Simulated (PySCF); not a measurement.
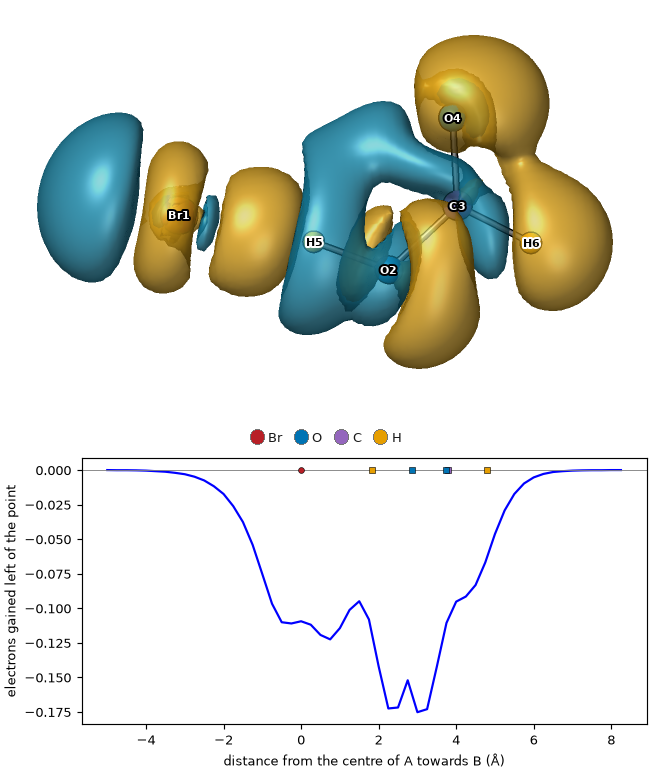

CH₂BrO₂, charge −1, SMILES `[Br-].OC=O`. Density of the complex less the densities of the two fragments at the same geometry, ±0.005 e/Å³ (yellow: gain, teal: loss). Fragment A: Br(−1) (atom 1); fragment B: H2CO2. Below: the charge-displacement curve along the line of centres (A on the left).

PySCF calculation, CAM-B3LYP/aug-cc-pVDZ, gas phase; geometry: GFN2-xTB. GFN2-xTB bond lengths at metals and heavier atoms can be off by up to 0.1 Å and shapes distorted, which carries into these values.

Input

```python
import numpy as np
from pyscf import gto, scf, dft
from pyscf.scf import atom_ks, atom_hf
from scipy.linalg import block_diag
from pyscf.dispersion import dftd3

def solve(mol, dm0=None, hcore=None):
    mf = (dft.UKS if mol.spin else dft.RKS)(mol, xc='camb3lyp')
    mf.grids.level = 3
    mf = mf.density_fit(auxbasis='def2-universal-jkfit')
    mf.conv_tol, mf.max_cycle = 1e-8, 80
    if hcore is not None:
        mf.get_hcore = lambda *args: hcore
    mf.kernel(dm0)
    if not mf.converged:
        mf = mf.newton().run(mf.mo_coeff, mf.mo_occ, max_cycle=30)
    assert mf.converged, 'SCF not converged'
    return mf

mol = gto.M(atom='''
Br    -1.39442     0.06522     0.00000
O      1.37618    -0.97443     0.00000
C      2.39865    -0.20049     0.00000
O      2.45854     1.00176     0.00000
H      0.39370    -0.48555     0.00000
H      3.34136    -0.81273     0.00000
''', basis='aug-cc-pvdz', charge=-1, spin=0, verbose=4)
mol_a = gto.M(atom='''
Br    -1.39442     0.06522     0.00000
ghost-O      1.37618    -0.97443     0.00000
ghost-C      2.39865    -0.20049     0.00000
ghost-O      2.45854     1.00176     0.00000
ghost-H      0.39370    -0.48555     0.00000
ghost-H      3.34136    -0.81273     0.00000
''', basis='aug-cc-pvdz', charge=-1, spin=0, verbose=4)
mol_b = gto.M(atom='''
ghost-Br    -1.39442     0.06522     0.00000
O      1.37618    -0.97443     0.00000
C      2.39865    -0.20049     0.00000
O      2.45854     1.00176     0.00000
H      0.39370    -0.48555     0.00000
H      3.34136    -0.81273     0.00000
''', basis='aug-cc-pvdz', charge=0, spin=0, verbose=4)
ab, a, b = solve(mol), solve(mol_a), solve(mol_b)
e_int = ab.e_tot - a.e_tot - b.e_tot
print('counterpoise-corrected interaction energy / kcal/mol', e_int * 627.5095)
def disp(atoms, charge):
    m = gto.M(atom=atoms, charge=charge, basis='sto-3g', spin=None, unit='Bohr', verbose=0)
    return dftd3.DFTD3Dispersion(m, xc='camb3lyp', version='d3bj').get_dispersion()['energy']
e_disp = disp(mol._atom, mol.charge) - disp(mol._atom[:1], mol_a.charge) - disp(mol._atom[1:], mol_b.charge)
print('D3(BJ) part / kcal/mol', e_disp * 627.5095)
# spherically averaged free atoms, for the promolecule
atm = atom_ks.get_atm_nrks(mol, xc='camb3lyp')
pro = block_diag(*[(atm[a[0]][2] * atm[a[0]][3]) @ atm[a[0]][2].T for a in mol._atom])
np.savez('result.npz', e_int=e_int, e_disp=e_disp, dm_a=a.make_rdm1(), dm_b=b.make_rdm1(), c=ab.mo_coeff, occ=ab.mo_occ, eps=ab.mo_energy, pro=pro, d=[f.dip_moment(verbose=0) for f in (ab, a, b)])
```

Launched as:

```sh
OMP_NUM_THREADS=1 python input.py
```

The run took 31 s on 1 thread of Arm Neoverse V1 (shared host), peak memory 0.59 GiB.

Partitions, critical points and surface values were worked out afterwards from this run's density.

### Which way does charge flow?

Hirshfeld charges show 0.108 e passing from A to B. By Hirshfeld charges, electrons gather most on H6 (−0.051 e) and leave Br1 most (+0.108 e); 0.36 e is displaced in all.

### What is the interaction energy, and which contacts carry it?

The counterpoise-corrected interaction energy of the frozen fragments is −25.5 kcal/mol without dispersion correction and −26.4 kcal/mol with D3(BJ). The pair geometry is semi-empirical, not a minimum at this level. Contacts: Br1···H5, hydrogen bond, 1.87 Å, ρ = 0.066 a.u. The pose is a local one from a semi-empirical search, not shown to be the most stable.
